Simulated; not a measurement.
C4H12BN

Input file:

```
crystal:
  periodic: [false, false, false]
  atoms:
    - {symbol: B, position_ang: [-0.818737, -0.919219, 1.466323]}
    - {symbol: N, position_ang: [-0.271697, -0.768875, 0.202021]}
    - {symbol: C, position_ang: [0.142865, -1.908916, -0.588867]}
    - {symbol: C, position_ang: [0.008650, 0.511253, -0.456404]}
    - {symbol: C, position_ang: [1.452768, 0.936994, -0.223396]}
    - {symbol: C, position_ang: [-0.953584, 1.613051, -0.057056]}
    - {symbol: H, position_ang: [-0.959015, -2.028199, 1.897404]}
    - {symbol: H, position_ang: [-1.139895, 0.034656, 2.109778]}
    - {symbol: H, position_ang: [-0.405370, -1.943938, -1.537125]}
    - {symbol: H, position_ang: [1.211576, -1.866713, -0.824527]}
    - {symbol: H, position_ang: [-0.050748, -2.827158, -0.037643]}
    - {symbol: H, position_ang: [-0.124738, 0.332362, -1.531578]}
    - {symbol: H, position_ang: [2.158071, 0.156239, -0.514908]}
    - {symbol: H, position_ang: [1.689093, 1.833708, -0.801085]}
    - {symbol: H, position_ang: [1.608506, 1.159261, 0.835302]}
    - {symbol: H, position_ang: [-0.786362, 2.486648, -0.691094]}
    - {symbol: H, position_ang: [-0.808391, 1.917306, 0.980263]}
    - {symbol: H, position_ang: [-1.990492, 1.292941, -0.175408]}
basis:
  gaussian: {orbitals: def2-TZVPP}
hamiltonian: {xc: pbe0, dispersion: d4}
output: {orbitals: {seedname: orbitals}}
```

Launched as:

```sh
dft run in.yaml --threads 4 --pin off --events-out ev --progress --plain --max-ram 11315MiB
```

Geometry: PBE0-D4/def2-TZVP.

Level of theory: RKS PBE0-D4/def2-TZVPP.

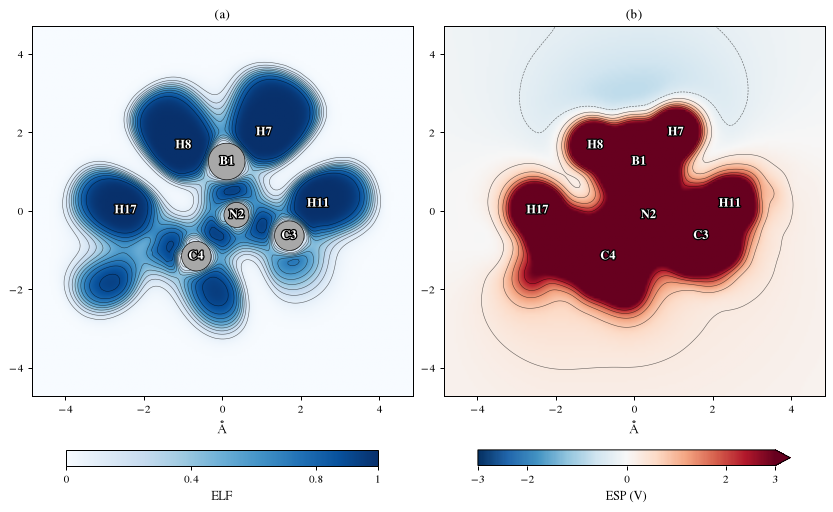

Figure 1. (a) ELF; (b) electrostatic potential on the plane of atoms N2, B1 and H7. Grey discs cover the atomic cores in the ELF map.

What does the map show?

Answer.
- The section cuts through B, N, C and H sites.
- B–N (1.39 Å): the ELF peaks at about 0.95 between the atoms: a short, strongly polar bond.
- C–N (1.45 Å): the ELF peaks at about 0.95 between the atoms; a covalent bond.
- C–H (1.09 Å): the ELF climbs to about 1 towards the hydrogen, as it does in any bond to H; an ordinary covalent bond to hydrogen.
- B–H (1.19 Å): the ELF climbs to about 1 towards the hydrogen: a covalent bond by its length.
- In this plane, outside the dense part of the molecule, the potential is most negative (−0.8 V) near H7.

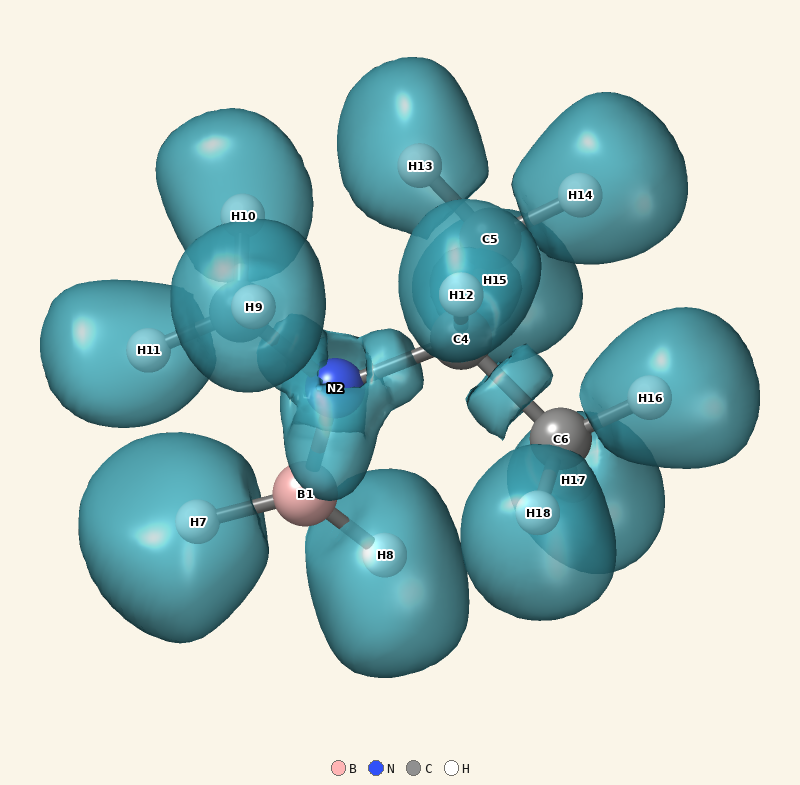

Figure 2. Isosurface of the electron localisation function at 0.75 (cyan), seen across its widest extent. Core shells and regions of very low density are left out.

Identify the bonds, lone pairs and shells in this picture.

Answer. The ELF exceeds this value in two regions between bonded C–C atoms (shared pairs), twelve regions around hydrogen nuclei and one region on N in which the atom's valence shell and bonds are merged.

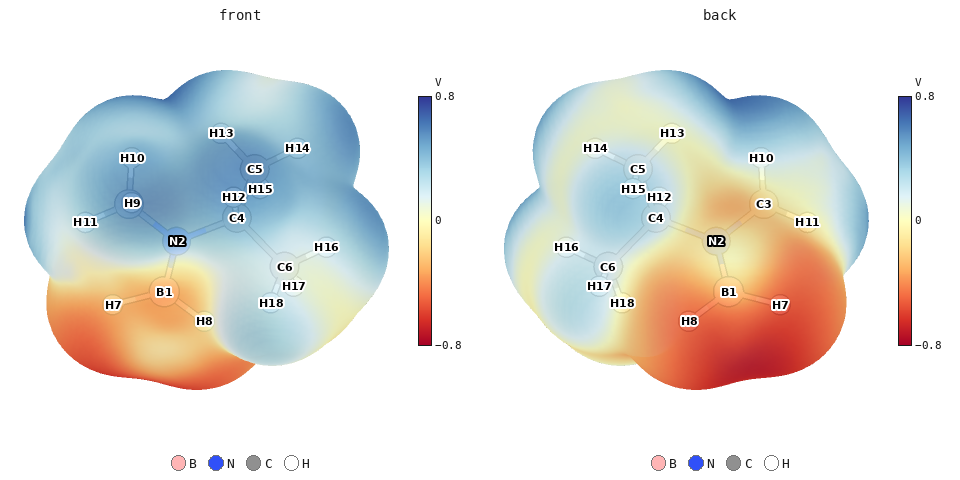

Figure 3. The molecular electrostatic potential painted on the density surface at 0.001 e/bohr³, seen from the front and from behind; the colour scale runs from red (negative) to blue (positive).

Which sites attract a positive test charge, and which a negative one?

Answer. A positive charge is drawn to the negative regions and a negative charge to the positive ones. The most negative region (about −0.7 V) lies over H8, the most positive (about +0.6 V) over H10, H11 and H13.

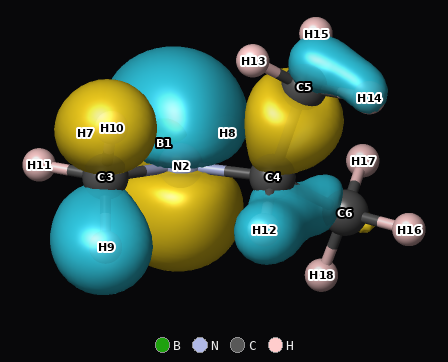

Figure 4. The HOMO at ±0.1 Å⁻³ᐟ² (yellow and cyan are the two phases), seen from one side.

What is the character of this orbital?

Answer. Its weight (Hirshfeld) is mainly on N2 (about 45 %), B1 (about 15 %), C3 (about 10 %) and C4 (about 5 %). Its energy is −7.33 eV.

The PBE0-D4/def2-TZVPP single point behind this (18 atoms in its input) took 4.5 s of wall time on 4 threads of Arm Neoverse V2. The host was shared, so the time is rough. The program was a development build.
